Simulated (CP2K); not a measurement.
# HNCO (isocyanic acid): GFN2-xTB

What is the energy change on altering one bond length of HNCO (isocyanic acid) at GFN2-xTB? 

Program for the calculation: CP2K 2026.2.

6 further runs of the same task are left out: 5 that didn't finish, 1 set aside as unsound or not needed.

## (1) The structure to begin with

HNCO: 4 atoms, total charge 0, spin state singlet. As SMILES, `N=C=O`. The coordinates come from a PBE0-D4/def2-TZVP relaxation.

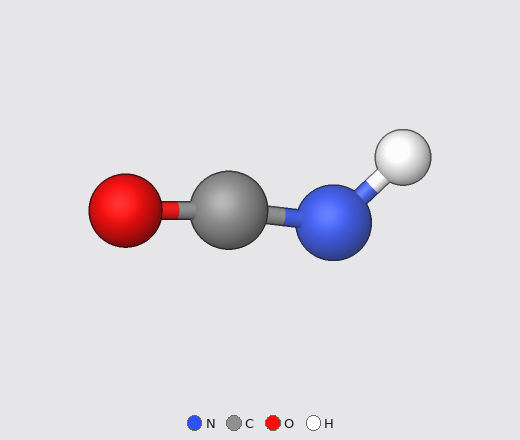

Viewed from a chosen angle; nitrogen blue, carbon grey, oxygen red, hydrogen white.

## (2) A single-point energy at GFN2-xTB

File mol.inp:

```
&GLOBAL
  PROJECT mol
  RUN_TYPE ENERGY
  PRINT_LEVEL MEDIUM
&END
&FORCE_EVAL
  METHOD QUICKSTEP
  &DFT
    CHARGE 0
    MULTIPLICITY 1
    &QS
      METHOD XTB
      EPS_DEFAULT 1.0E-10
      &XTB
        GFN_TYPE TBLITE
        &TBLITE
          METHOD GFN2
        &END
        CHECK_ATOMIC_CHARGES F
      &END
    &END
    &POISSON
      PERIODIC NONE
      POISSON_SOLVER ANALYTIC
    &END
    &SCF
      SCF_GUESS ATOMIC
      EPS_SCF 1.0E-06
      MAX_SCF 150
      ADDED_MOS 4
      &DIAGONALIZATION
        ALGORITHM STANDARD
      &END
      &MIXING
        METHOD DIRECT_P_MIXING
        ALPHA 0.4
      &END
      &SMEAR ON
        METHOD FERMI_DIRAC
        ELECTRONIC_TEMPERATURE [K] 300
      &END
    &END
    &PRINT
      &MOMENTS
        PERIODIC F
        REFERENCE COM
        MAX_MOMENT 1
      &END
      &MO ON
        ENERGIES T
        OCCUPATION_NUMBERS T
        NDIGITS 6
        &EACH
          QS_SCF 0
        &END
        ADD_LAST NUMERIC
      &END
      &HIRSHFELD OFF
      &END
    &END
  &END
  &SUBSYS
    &CELL
      ABC [angstrom] 14.9 13.1 12.8
      PERIODIC NONE
    &END
    &COORD
      N      0.505000    -0.390800    -0.422600
      C     -0.462300     0.160800     0.046400
      O     -1.461800     0.645200     0.383400
      H      1.419000    -0.415200    -0.007200
    &END
    &TOPOLOGY
      &CENTER_COORDINATES
      &END
    &END
  &END
&END
```

On the command line:

```bash
$ OMP_NUM_THREADS=1 cp2k.psmp -i mol.inp > mol.out 2>&1
```

Standard output:

```text
CP2K| version string:                                       CP2K version 2026.2
[...]
 GLOBAL| Method name                                                        CP2K
[...]
 GLOBAL| Run type                                                         ENERGY
[...]
                             - Atoms:                                          4
[...]
                             - Spherical basis functions:                     13
[...]
 Number of electrons:                                                         16
[...]
  *** SCF run converged in    13 steps ***
[...]
  Fermi energy:                                                -0.26252207305130
[...]
 TB_DIPOLE| Moment [Debye]          1.83113415      -0.41979471       0.19092341
 TB_DIPOLE| Derivative [a.u.]       0.00000000       0.00000000       0.00000000
[...]
 ENERGY| Total FORCE_EVAL ( QS ) energy [hartree]             -9.636928025707576
[...]
```

Wall time 0.26 s (1 thread of Arm Neoverse V1, shared host).

## (3) The distorted shape

File calc.inp:

```
&GLOBAL
  PROJECT_NAME calc
  RUN_TYPE ENERGY
  PRINT_LEVEL MEDIUM
&END GLOBAL

&FORCE_EVAL
  METHOD QS
  &DFT
    &QS
      METHOD XTB
      EPS_DEFAULT 1.0E-10
      &XTB
        GFN_TYPE TBLITE
        &TBLITE
          METHOD GFN2
        &END TBLITE
        CHECK_ATOMIC_CHARGES F
      &END XTB
    &END QS
    &POISSON
      PERIODIC NONE
      POISSON_SOLVER ANALYTIC
    &END POISSON
    &SCF
      SCF_GUESS ATOMIC
      EPS_SCF 1.0E-06
      MAX_SCF 150
      ADDED_MOS 4
      &DIAGONALIZATION
        ALGORITHM STANDARD
      &END DIAGONALIZATION
      &MIXING
        METHOD DIRECT_P_MIXING
        ALPHA 0.4
      &END MIXING
      &SMEAR ON
        METHOD FERMI_DIRAC
        ELECTRONIC_TEMPERATURE [K] 300
      &END SMEAR
    &END SCF
    &PRINT
      &MOMENTS
        PERIODIC F
        REFERENCE COM
        MAX_MOMENT 1
      &END MOMENTS
      &MO ON
        ENERGIES T
        OCCUPATION_NUMBERS T
        NDIGITS 6
        &EACH
          QS_SCF 0
        &END EACH
        ADD_LAST NUMERIC
      &END MO
      &HIRSHFELD OFF
      &END HIRSHFELD
    &END PRINT
  &END DFT
  &SUBSYS
    &CELL
      ABC 16 13.1 12.9
      PERIODIC NONE
    &END CELL
    &COORD
      N     -0.591815    -0.361520    -0.921087
      C     -1.559115     0.190080    -0.452087
      O     -2.558615     0.674480    -0.115087
      H      1.419000    -0.415200    -0.007200
    &END COORD
    &TOPOLOGY
      &CENTER_COORDINATES
      &END CENTER_COORDINATES
    &END TOPOLOGY
  &END SUBSYS
&END FORCE_EVAL
```

On the command line:

```bash
$ OMP_NUM_THREADS=1 cp2k.psmp calc.inp > calc.out
```

Standard output:

```text
CP2K| version string:                                       CP2K version 2026.2
[...]
 GLOBAL| Method name                                                        CP2K
[...]
 GLOBAL| Run type                                                         ENERGY
[...]
                             - Atoms:                                          4
[...]
                             - Spherical basis functions:                     13
[...]
 Number of electrons:                                                         16
[...]
  *** SCF run converged in    22 steps ***
[...]
  Fermi energy:                                                -0.42528019233410
[...]
 TB_DIPOLE| Moment [Debye]          2.77179603      -0.41584285       0.66867585
 TB_DIPOLE| Derivative [a.u.]       0.00000000       0.00000000       0.00000000
[...]
 ENERGY| Total FORCE_EVAL ( QS ) energy [hartree]             -9.471159184885471
[...]
```

Run time: 0.28 s. Hardware: 1 thread of Arm Neoverse V1, shared host.

## (4) What came out

Level: GFN2-xTB.

```
                                                         quantity         value
                                        first shape: total energy   -9.63693 Eh
           first shape: dipole moment (from atomic charges alone)        1.89 D
                                         first shape: HOMO energy     -12.30 eV
                                         first shape: LUMO energy      -6.25 eV
                                       first shape: HOMO–LUMO gap       6.05 eV
                                   first shape: dispersion energy  -2.64 kJ/mol
                                    distorted shape: total energy   -9.47116 Eh
       distorted shape: dipole moment (from atomic charges alone)        2.88 D
                                     distorted shape: HOMO energy     -11.89 eV
                                     distorted shape: LUMO energy     -11.26 eV
                                   distorted shape: HOMO–LUMO gap       0.63 eV
                               distorted shape: dispersion energy  -2.73 kJ/mol
energy change with the N1–H4 bond stretched from 1.004 to 2.209 Å      4.511 eV
```

In words: One bond (distorted shape) is far stretched, which a spin-restricted single reference describes badly. With the N1–H4 bond stretched from 1.004 to 2.209 Å the energy rises by 4.51 eV (435 kJ/mol). The first shape isn't relaxed at this level, so the change isn't measured from a minimum. A restricted reference can't describe the breaking bond well at this length. The dipole (first shape) comes from point charges on the atoms alone, without atomic dipoles, so it is partial. The dipole (distorted shape) comes from point charges on the atoms alone, without atomic dipoles, so it is partial.
